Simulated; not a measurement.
# SiC(110): what the surface adds to the bands

A slab of SiC (space group F4̄3m) with (110) faces, 11 atomic planes thick (a = 3.083 Å and b = 4.360 Å in the plane). The left map weighs each state by its share in the outer layers of one face and the vacuum above them, the right one by its share in a slice in the middle. Computed with PBEsol (a plane-wave cutoff of 420 eV and 8 × 6 × 1 k-points). Zero is the highest filled state on the path.

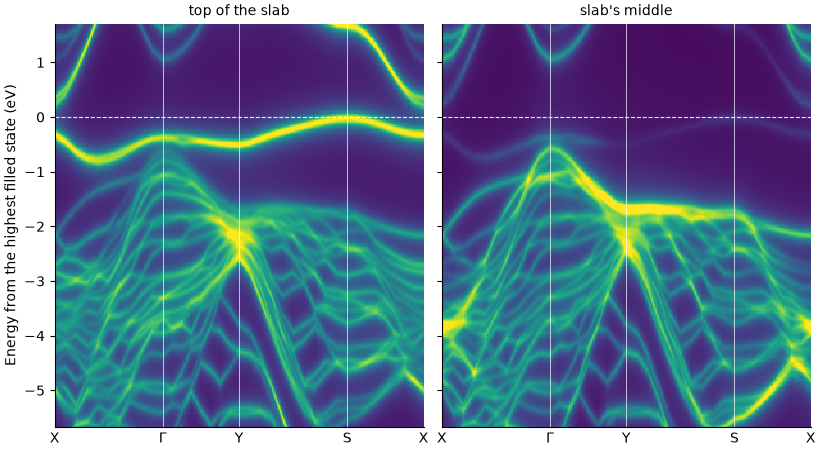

The most surface-bound level at the labelled points is the one at −0.35 eV at X, with 90 % of its weight in the two outer regions.

| point | energy (eV) | weight in the two outer regions (%) | weight in the middle region (%) |
| --- | --- | --- | --- |
| X | −0.35 | 90 | 1 |
| S | 1.70 | 89 | 1 |
| S | 1.65 | 89 | 2 |
| Y | −0.52 | 87 | 1 |
| X | −0.29 | 87 | 3 |

A surface state looks like this in a slab calculation. For comparison, half of all levels shown have more than 35 % of their weight in the outer regions and more than 25 % in the middle one. In a film of 11 planes other surface states can reach the middle too and so miss this list.

For this picture levels are drawn 140 meV wide (full width at half height), and joined by number between the computed points, so a crossing can look like a narrow gap; bright means much weight. Each panel has its own colour scale. Spin–orbit coupling is left out.

Run time: 89 s on 4 threads of Intel Xeon at 2.50GHz (Skylake/Cascade Lake), shared host (SCF, states at listed k-points and DOS, PBEsol, SiC, 22 atoms, k-mesh 8×6×1, cutoff 420 eV).
